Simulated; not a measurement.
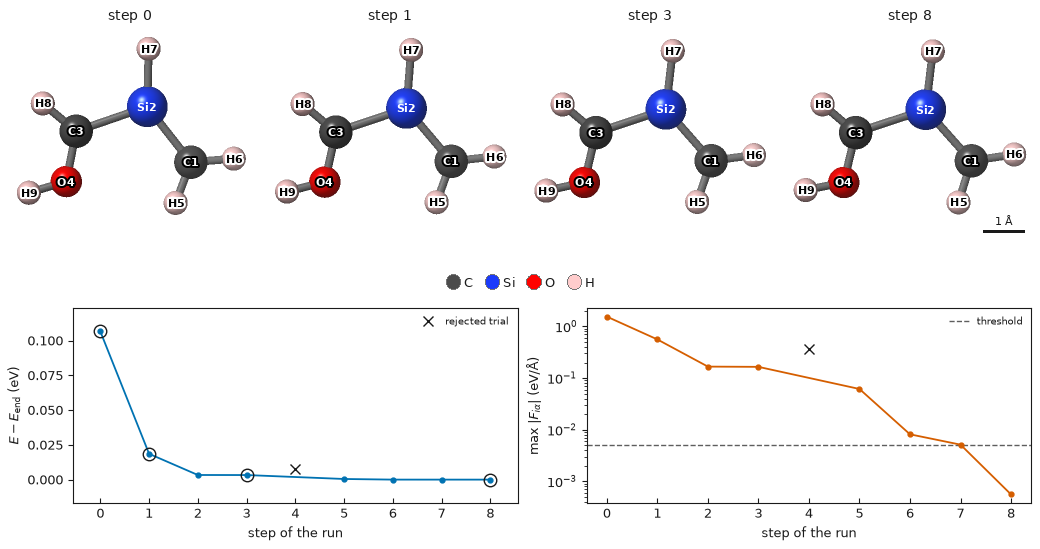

Frames of a relaxation of C₂H₅OSi (charge +1), marked on the history of the run. Style: ball-and-stick. Shown face on.

Method: RKS PBE0-D4/def2-TZVP.

Input file:
```yaml
crystal:
  periodic: [false, false, false]
  atoms:
    - {symbol: C, position_ang: [-0.887830, 1.495800, -0.285460]}
    - {symbol: Si, position_ang: [0.574110, 0.588540, -0.712270]}
    - {symbol: C, position_ang: [0.591060, -1.047310, 0.219690]}
    - {symbol: O, position_ang: [-0.376020, -1.344630, 1.005480]}
    - {symbol: H, position_ang: [-1.613660, 1.095560, 0.412760]}
    - {symbol: H, position_ang: [-1.127200, 2.470460, -0.684370]}
    - {symbol: H, position_ang: [1.756370, 0.699080, -1.539910]}
    - {symbol: H, position_ang: [1.413140, -1.756550, 0.110620]}
    - {symbol: H, position_ang: [-0.329980, -2.200960, 1.473460]}
basis:
  gaussian: {orbitals: def2-TZVP}
total_charge: 1
hamiltonian: {xc: pbe0, dispersion: d4}
relax: {f_tol: 0.005, max_steps: 200}
```

Command:
```bash
dft run in.yaml --threads 2 --pin off --events-out ev --progress --plain --max-ram 4352MiB
```

What happens along the run?

Answer. Over 7 accepted moves (8 points after the start) the energy falls by 0.107 eV. Largest force component: 1.5 eV/Å at the start, 0.00056 eV/Å at the end. The line search rejected the trial step at point 4 of the run, counted from 0. The largest move after the best rigid fit is that of H7, 0.12 Å. By element the largest moves are H 0.12 Å, Si 0.08 Å, O 0.07 Å, C 0.04 Å. Near-neighbour distances that change, for instance: C1–Si2 1.773 → 1.723 Å, Si2–C3 1.883 → 1.847 Å, Si2–H7 1.447 → 1.466 Å. Among the angles between lasting bonds that change: C1–Si2–H7 140.6° → 131.4°, C3–Si2–H7 110.0° → 114.8°, C1–Si2–C3 109.4° → 113.8°. The run took 32 s on 2 threads of Arm Neoverse V1, on a shared host. From step 0 to 1: H7 moves most (0.07 Å), energy −0.088 eV. From step 1 to 3: H7 moves most (0.05 Å), energy −0.015 eV. From step 3 to 8: H5 moves most (0.04 Å), energy −0.003 eV.

| step | E − E(0), eV | largest force component, eV/Å | note |
| --- | --- | --- | --- |
| 0 | 0.0000 | 1.5487 |  |
| 1 | -0.0880 | 0.5604 |  |
| 2 | -0.1033 | 0.1669 |  |
| 3 | -0.1033 | 0.1651 |  |
| 4 | -0.0988 | 0.3709 | rejected |
| 5 | -0.1061 | 0.0615 |  |
| 6 | -0.1066 | 0.0082 |  |
| 7 | -0.1066 | 0.0051 |  |
| 8 | -0.1066 | 0.0006 |  |
